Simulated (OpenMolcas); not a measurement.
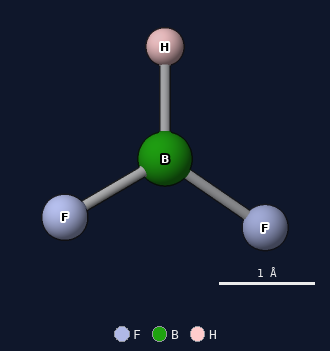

Fig. 1: The structure as given in the input (ball-and-stick view, seen at a tilt). Bond lengths as drawn: B–F 1.31 Å and B–H 1.19 Å.

## Single-point calculation, with input and output: BHF₂

- system: BHF₂, SMILES FBF
- method: HF/STO-3G, UHF (OpenMolcas 26.06)

The geometry comes from this level: PBE0-D4/def2-TZVP.

### Input
```
&GATEWAY
  BasLib = $CurrDir
  Coord
  4
  bohr
  F      2.18131087     0.86341587    -0.68389188
  B     -0.00359048    -0.05858151     0.04762110
  F     -2.07000600     0.99909820    -0.82940080
  H     -0.10771439    -1.80393256     1.46567158
  Basis = STO-3G
  Group = NoSym

&SEWARD

&SCF
  UHF
  Scramble = 0.25
  PrOrbitals = 1 1
```

Command:
```bash
export MOLCAS_MEM=1860
pymolcas step1.inp > step1.log
```

### The program's output
```
--- Start Module: gateway ---

                                              &GATEWAY

                       available to each process: 1.9 GB of memory, 1 thread

 Basis Set     1 Label: F.STO-3G
 Basis set is read from library:.
 basistype.tbl is not found

 Basis Set     2 Label: B.STO-3G
 Basis set is read from library:.
 basistype.tbl is not found

 Basis Set     3 Label: F.STO-3G
 Basis set is read from library:.
 basistype.tbl is not found

 Basis Set     4 Label: H.STO-3G
 Basis set is read from library:.
 basistype.tbl is not found

++    Symmetry information:
      ---------------------

                    Character Table for C1

                             E
                    a        1  x, y, xy, Rz, z, xz, Ry, yz, Rx, I
--

++    Basis set information:
      ----------------------

      Basis set label: F.STO-3G.........

      Electronic valence basis set:
      ------------------
      Associated Effective Charge   9.000000 au
      Associated Actual Charge      9.000000 au
      Nuclear Model: Point charge

      Shell  nPrim  nBasis  Cartesian Spherical Contaminant
         s       6       2        X
         p       3       1        X

      Basis set label: B.STO-3G.........

      Electronic valence basis set:
      ------------------
      Associated Effective Charge   5.000000 au
      Associated Actual Charge      5.000000 au
      Nuclear Model: Point charge

      Shell  nPrim  nBasis  Cartesian Spherical Contaminant
         s       6       2        X
         p       3       1        X

      Basis set label: F.STO-3G.........

      Electronic valence basis set:
      ------------------
      Associated Effective Charge   9.000000 au
      Associated Actual Charge      9.000000 au
      Nuclear Model: Point charge

      Shell  nPrim  nBasis  Cartesian Spherical Contaminant
         s       6       2        X
         p       3       1        X

      Basis set label: H.STO-3G.........

      Electronic valence basis set:
      ------------------
      Associated Effective Charge   1.000000 au
      Associated Actual Charge      1.000000 au
      Nuclear Model: Point charge

      Shell  nPrim  nBasis  Cartesian Spherical Contaminant
         s       3       1        X
--

++    Molecular structure info:
      -------------------------

                    ************************************************
                    **** Cartesian Coordinates / bohr, angstrom ****
                    ************************************************

     Center  Label                x              y              z                     x              y              z
        1      F1               2.181311       0.863416      -0.683892              1.154300       0.456900      -0.361900
        2      B2              -0.003590      -0.058582       0.047621             -0.001900      -0.031000       0.025200
        3      F3              -2.070006       0.999098      -0.829401             -1.095400       0.528700      -0.438900
        4      H4              -0.107714      -1.803933       1.465672             -0.057000      -0.954600       0.775600

                    ***************************************
                    *    InterNuclear Distances / bohr    *
                    ***************************************

               1 F1            2 B2            3 F3            4 H4
    1 F1       0.000000
    2 B2       2.481730        0.000000
    3 F3       4.255970        2.481517        0.000000
    4 H4       4.120074        2.251213        4.120064        0.000000

                    *******************************************
                    *    InterNuclear Distances / angstrom    *
                    *******************************************

               1 F1            2 B2            3 F3            4 H4
    1 F1       0.000000
    2 B2       1.313275        0.000000
    3 F3       2.252162        1.313162        0.000000
    4 H4       2.180249        1.191291        2.180244        0.000000

                    **************************************
                    *    Valence Bond Angles / degree    *
                    **************************************
                          Atom centers                 Phi
                      1 F1       2 B2       3 F3       118.07
                      1 F1       2 B2       4 H4       120.96
                      3 F3       2 B2       4 H4       120.97
--

            Nuclear Potential Energy             61.88855469 au

--- Stop Module: gateway /rc=_RC_ALL_IS_WELL_ ---

--- Start Module: seward ---

                                              &SEWARD

                       available to each process: 1.9 GB of memory, 1 thread

               SEWARD will generate:
                  Multipole Moment integrals up to order  2
                  Kinetic Energy integrals
                  Nuclear Attraction integrals (point charge)
                  One-Electron Hamiltonian integrals
                  Velocity integrals
                  Orbital angular momentum around (  0.0393   0.6583  -0.5348 )
                  Velocity quadrupole around (  0.0393   0.6583  -0.5348 )
                  Two-Electron Repulsion integrals

                   Integrals are discarded if absolute value <: 1.00E-14
                   Integral cutoff threshold is set to       <: 1.00E-16

            Nuclear Potential Energy             61.88855469 au

      Basis set specifications :
      Symmetry species         a
      Basis functions           16

--- Stop Module: seward /rc=_RC_ALL_IS_WELL_ ---

--- Start Module: scf ---

                                                &SCF

                       available to each process: 1.9 GB of memory, 1 thread

++    Input section:
      --------------

      Header of the integral files:

      Cartesian coordinates in angstrom:
      -----------------------------------------------------
      No.  Label        X            Y            Z
      -----------------------------------------------------
       1   F1         1.15430000   0.45690000  -0.36190000
       2   B2        -0.00190000  -0.03100000   0.02520000
       3   F3        -1.09540000   0.52870000  -0.43890000
       4   H4        -0.05700000  -0.95460000   0.77560000
      -----------------------------------------------------
      Nuclear repulsion energy =   61.88855469
--

++    Orbital specifications:
      -----------------------

      Symmetry species               1
                                     a
      Frozen orbitals                0
      Occupied orbitals alpha       12
      Occupied orbitals beta        12
      Secondary orbitals alpha       4
      Secondary orbitals beta        4
      Deleted orbitals               0
      Total number of orbitals      16
      Number of basis functions     16
--

      Molecular charge                           0.000

++    Optimization specifications:
      ----------------------------

      SCF Algorithm: Conventional USCF
      D(i)-D(i-1) density differences are used
      Number of density matrices in core                 5
      Maximum number of NDDO SCF iterations            400
      Maximum number of HF SCF iterations              400
      Threshold for SCF energy change             1.00E-09
      Threshold for density matrix                1.00E-04
      Threshold for Fock matrix                   1.50E-04
      Threshold for linear dependence             1.00E-09
      Threshold at which DIIS is turned on        1.50E-01
      Maximum depth in the DIIS procedure                5
      Maximum depth in the BFGS Hessian update          30
      Threshold at which QNR/C2DIIS is turned on  7.50E-02
      Threshold for Norm(delta) (QNR/C2DIIS)      1.00E-03
      All orbitals punched on: UHFORB
--

      Input vectors read from INPORB
      Orbital file label: *Guess orbitals
      Start orbitals are scrambled in order to introduce symmetry breaking

++ Convergence information
                               UHF SCF        iterations: Energy and convergence statistics

Iter     Tot. SCF        One-elec.       Two-elec.     Energy      Max Dij or  Max Fij      DNorm      TNorm      AccCon     Time
         Energy          Energy          Energy        Change      Delta Norm                                                in Sec.
   1  -220.818317576  -435.194786813   152.487914544   0.00E+00    6.29E-01*   2.12E-01*    7.01E+00   5.12E+01   None         0.
   2  -220.167375847  -429.355776809   147.299846269   6.51E-01*   4.73E-01*   4.05E-01*    4.48E+00   5.04E+01   EDIIS        0.
   3  -221.116354179  -433.022914604   150.018005732  -9.49E-01*   1.22E-01*   4.19E-02*    1.95E+00   5.08E+01   EDIIS        0.
   4  -221.131608189  -433.519187344   150.499024461  -1.53E-02*   5.80E-02*   1.99E-02*    3.76E-01   5.09E+01   c2DIIS       0.
   5  -221.133900992  -433.426718798   150.404263112  -2.29E-03*   4.24E-02*   1.10E-02*    1.45E-01   5.09E+01   QNRc2DIIS    0.
   6  -221.134416192  -433.448382567   150.425411682  -5.15E-04*   4.38E-02*   5.56E-03*    6.47E-02   5.09E+01   QNRc2DIIS    0.
   7  -221.134593026  -433.442539884   150.419392165  -1.77E-04*   1.79E-03*   3.78E-04*    6.71E-02   5.09E+01   QNRc2DIIS    0.
   8  -221.134594257  -433.445572055   150.422423105  -1.23E-06*   9.02E-04    1.24E-04     3.39E-03   5.09E+01   QNRc2DIIS    0.
   9  -221.134594412  -433.445486427   150.422337322  -1.55E-07*   1.61E-04    2.28E-05     1.93E-03   5.09E+01   QNRc2DIIS    0.
  10  -221.134594416  -433.445466244   150.422317134  -3.82E-09*   3.33E-05    4.92E-06     2.60E-04   5.09E+01   QNRc2DIIS    0.
  11  -221.134594417  -433.445470380   150.422321270  -2.52E-10    1.61E-05    2.25E-06     5.68E-05   5.09E+01   QNRc2DIIS    0.

       Convergence after  11 Iterations
--

 *****************************************************************************************************************************
 *                                             SCF/KS-DFT Program, Final results                                             *
 *                                                       Final Results                                                       *
 *****************************************************************************************************************************

::    Total SCF energy                               -221.1345944166
      One-electron energy                            -433.4454703796
      Two-electron energy                             150.4223212700
      Nuclear repulsion energy                         61.8885546930
      Kinetic energy (interpolated)                   218.8868728943
      Virial theorem                                    1.0102688731
      Total spin, S(S+1)                                0.0000000000
      Total spin, S                                     0.0000000000
      Max non-diagonal density matrix element           0.0000074109
      Max non-diagonal Fock matrix element              0.0000009918

      All orbitals with orbital energies smaller than  E(LUMO)+0.5 are printed

++    Molecular orbitals:
      -------------------

      Title: UHF orbitals (alpha)

      Molecular orbitals for symmetry species 1: a

          Orbital            1         2         3         4         5         6         7         8         9        10
          Energy          -25.9629  -25.9628   -7.5013   -1.5387   -1.5023   -0.6780   -0.6224   -0.5924   -0.5648   -0.4791
          Occ. No.          1.0000    1.0000    1.0000    1.0000    1.0000    1.0000    1.0000    1.0000    1.0000    1.0000

          Orbital           11        12        13        14        15
          Energy           -0.4698   -0.4257    0.3094    0.6403    0.7618
          Occ. No.          1.0000    1.0000    0.0000    0.0000    0.0000

--

      All orbitals with orbital energies smaller than  E(LUMO)+0.5 are printed

++    Molecular orbitals:
      -------------------

      Title: UHF orbitals (beta)

      Molecular orbitals for symmetry species 1: a

          Orbital            1         2         3         4         5         6         7         8         9        10
          Energy          -25.9629  -25.9628   -7.5013   -1.5387   -1.5023   -0.6780   -0.6224   -0.5924   -0.5648   -0.4791
          Occ. No.          1.0000    1.0000    1.0000    1.0000    1.0000    1.0000    1.0000    1.0000    1.0000    1.0000

          Orbital           11        12        13        14        15
          Energy           -0.4698   -0.4257    0.3094    0.6403    0.7618
          Occ. No.          1.0000    1.0000    0.0000    0.0000    0.0000

--

++    Molecular charges:
      ------------------

      Mulliken charges per centre and basis function type
      ---------------------------------------------------

                            F1                      B2                      F3                      H4
                     alpha        beta       alpha        beta       alpha        beta       alpha        beta
      1s           1.9646      1.9646      1.4122      1.4122      1.9646      1.9646      0.5400      0.5400
      2px          0.8141      0.8141      0.2586      0.2586      0.8303      0.8303      0.0000      0.0000
      2pz          0.9098      0.9098      0.2736      0.2736      0.9023      0.9023      0.0000      0.0000
      2py          0.9131      0.9131      0.3126      0.3126      0.9044      0.9044      0.0000      0.0000
      Total        4.6015      4.6015      2.2570      2.2570      4.6015      4.6015      0.5400      0.5400
      Total              9.2031                  4.5139                  9.2031                  1.0799

      Charge           -0.2031                  0.4861                 -0.2031                 -0.0799

      Total electronic charge=   24.000000

      Total            charge=   -0.000000
--

++    Molecular orbitals:
      -------------------

      Title: Natural orbitals

      Molecular orbitals for symmetry species 1: a

          Orbital            1         2         3         4         5         6         7         8         9        10
          Energy          -25.9629  -25.9628   -7.5013   -1.5387   -1.5023   -0.6780   -0.6224   -0.5924   -0.5648   -0.4791
          Occ. No.          2.0000    2.0000    2.0000    2.0000    2.0000    2.0000    2.0000    2.0000    2.0000    2.0000

          Orbital           11        12        13        14        15        16
          Energy           -0.4698   -0.4258    0.3157    0.6387    0.7589    0.8106
          Occ. No.          2.0000    2.0000    0.0000    0.0000    0.0000    0.0000

--

++    Molecular properties:
      ---------------------

      Charge (e):
                      =   -0.0000
      Dipole Moment (debye):
      Origin of the operator (angstrom)=    0.0208    0.3483   -0.2830
                   X= -1.6173E-02               Y= -2.6317E-01               Z=  2.1388E-01           Total=  3.3951E-01
      Quadrupole Moment (debye*angstrom):
      Origin of the operator (angstrom)=    0.0208    0.3483   -0.2830
                  XX= -1.5994E+01              XY=  4.0099E-02              XZ= -6.3002E-02              YY= -1.3615E+01
                  YZ=  1.0512E+00              ZZ= -1.3177E+01
      In traceless form (debye*angstrom)
                  XX= -2.5979E+00              XY=  6.0149E-02              XZ= -9.4504E-02              YY=  9.7084E-01
                  YZ=  1.5768E+00              ZZ=  1.6271E+00
--

--- Stop Module: scf /rc=_RC_ALL_IS_WELL_ ---

.##################.
.# Happy landing! #.
.##################.

    Timing: Wall=1.75 User=1.03 System=0.35
```

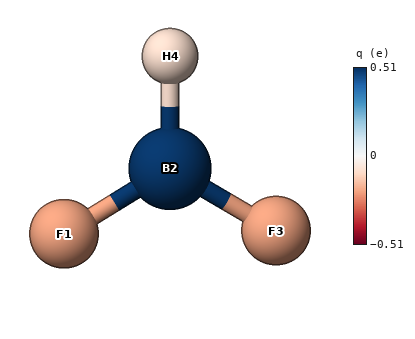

Fig. 2: Mulliken charges, as the colour of each atom (ball-and-stick view, seen on its broad side; atoms are numbered from 1 in the order of the input). By element: F −0.20, B +0.49 and H −0.08 e.

### Results in brief

| quantity | value |
| --- | --- |
| outcome | converged |
| total energy | −221.134594 hartree |
| basis functions | 16 |
| HOMO | −11.58 eV |
| LUMO | 8.42 eV |
| dipole moment | 0.34 debye |
| hardware | 1 thread of Arm Neoverse V2, 24 GiB of memory available, shared host |
| wall time | 2 s |
| peak memory | 0.37 GiB |
